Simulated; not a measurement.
# SnGe: crystal structure

SnGe in the hexagonal space group P6₃/mmc, with a = 4.672 Å and c = 5.722 Å. The picture shows the structure after relaxing cell and atoms with LDA.

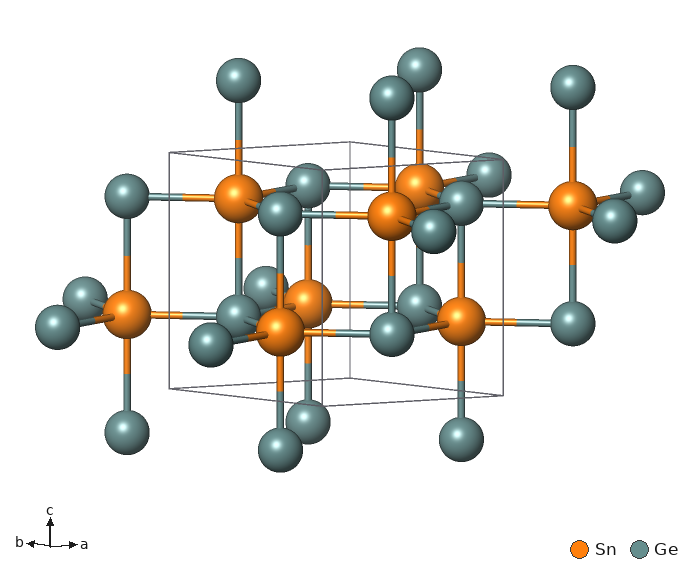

The frame is the conventional cell. Atoms beyond the cell are drawn where they complete the neighbours of those inside.

Each Sn has five Ge neighbours, three at 2.70 Å and two at 2.86 Å, at the corners of a distorted trigonal bipyramid. The SnGe₅ trigonal bipyramids share edges and corners with one another. Each Ge is bound to five Sn. Taken together, the bonds run through the whole crystal in three dimensions.

With 2 formula units in a cell of 108.2 Å³ the density is 5.87 g/cm³. This arrangement was built for the calculation; it isn't taken from a measured crystal.

Measured cost: 28 s on 4 threads of Arm Neoverse V1, shared host (cell relaxation, LDA, SnGe, 4 atoms, k-mesh 12×12×8, cutoff 420 eV).
